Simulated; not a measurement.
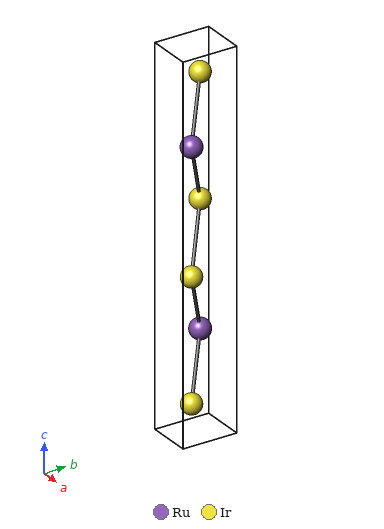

The crystal in a ball-and-stick representation, seen slightly off an axis. The frame is the conventional unit cell; atoms at its boundary are shown with their periodic copies.

Ir$_{2}$Ru, space group P6_3/mmc (No. 194), a = 2.742 Å, b = 2.742 Å, c = 13.158 Å, α = 90.00°, β = 90.00°, γ = 120.00°. The structure was taken from a structure type filled with these elements by a generator (whether the compound takes this form wasn't checked). Earlier steps of the study may have refined or changed the cell and positions. An electronic-structure calculation with the program was run on it.

This one geometry was computed with an electronic-structure code (DFT, plane waves, PAW) at three levels of theory: PBE with spin-orbit coupling, PBE and r2SCAN.

Which level gives the highest pressure at this volume, and what does that say about its equilibrium volume?

Answer. Highest: PBE with spin-orbit coupling (0.5 GPa) and PBE (0.0 GPa), which points to the largest equilibrium volume. Lowest, with the smallest volume: r2SCAN (-7.1 GPa). Levels within 0.5 GPa of each other can't be told apart.

How does the band gap change with the level of theory?

Answer. All levels give a metal.

Collect the results in a table.

Answer.
| level | cutoff (eV) | k-mesh of the run's cell | gap (eV) | pressure (GPa) |
| --- | --- | --- | --- | --- |
| PBE with spin-orbit coupling | 420 | 18×18×4 | metal | 0.5 |
| PBE | 420 | 18×18×4 | metal | 0.0 |
| r2SCAN | 500 | 18×18×4 | metal | -7.1 |

Gaps are taken on the k-mesh, the band path or extra points of each run.

Wall-clock times with 6 atoms in the input: PBE single point, 67 s; r2SCAN single point, 96 s; PBE single point with spin-orbit coupling, 3.6 min. They ran on one thread of Intel Xeon 6975P-C (Granite Rapids). Launch command: `dft run input.yaml --threads 1 --pin off --max-ram 2560MiB --backend cpu --events-out ev --progress --plain --runs-dir out`. This isn't a like-for-like benchmark. The hosts were shared, so the times are rough. The program was a development build.
